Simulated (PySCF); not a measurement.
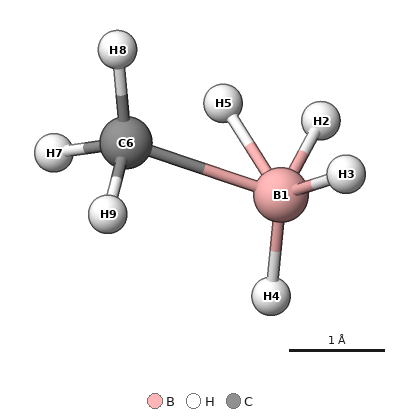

Fig. 1: The input geometry (ball-and-stick view, seen at a tilt; atoms are numbered from 1 in the order of the input).

CH₇B: single-point calculation

- system: CH₇B
- method: RHF/STO-3G, density fitting (PySCF 2.14.0)

The geometry is a transition state. The reaction was set up to form B1–C6 and H2–H5 and to break B1–H2 and H5–C6 (atoms counted from 1 in the order of the input); sticks are drawn by distance alone. The geometry comes from this level: PBE0-D4/def2-TZVP.

The input:
```python
import json, numpy as np
from pyscf import gto, scf, dft, mp, cc
EV, BOHR = 27.211386245988, 0.529177210903
mol = gto.M(atom="""
B -0.467521 -0.169432 -0.727624
H -0.467045 0.999291 -1.221871
H 0.176965 -0.833753 -1.479494
H -1.602700 -0.392980 -0.438863
H 0.065655 0.856320 -0.250179
C 0.443099 -0.057427 0.781909
H 0.002271 0.539245 1.581888
H 1.508219 0.164307 0.700558
H 0.341057 -1.105570 1.053677
""", basis="sto-3g", charge=0, spin=0, max_memory=7225, verbose=0)
def mean_field(mol, dm=None):
    mf = scf.RHF(mol).density_fit()
    mf.conv_tol = 1e-9
    mf.kernel(dm0=dm)
    if not mf.converged: mf = mf.newton().run(mf.mo_coeff, mf.mo_occ)
    assert mf.converged
    return mf
def d4(mol):
    return 0.0, np.zeros((9, 3))
def energy_and_gradient(mol, dm=None):
    mf = mean_field(mol, dm); e, g = d4(mol)
    return mf, (mf.e_tot + e) * EV, (mf.nuc_grad_method().kernel()[:9] + g) * EV / BOHR
out = {}
mf = mean_field(mol); e = d4(mol)[0]
out.update(energy=(mf.e_tot + e) * EV, converged=True, dispersion=e * EV)
out['s2'] = mf.spin_square()[0]; out['nelec'] = mol.nelec
print(f"Total energy {out['energy']:.6f} eV, <S^2> {out['s2']:.4f}")
json.dump(out, open("out.json", "w"), default=float)
```

Launched with:
```bash
OMP_NUM_THREADS=4 python run.py
```

Log:
```
Total energy -1787.718823 eV, <S^2> 0.0000
```

Summary:

- outcome: converged
- total energy: −1787.7188 eV
- hardware: 4 threads of AMD EPYC, 163 GiB of memory available, shared host
- wall time: 1 s (CPU time 1.1 s)
- peak memory: 0.1 GiB
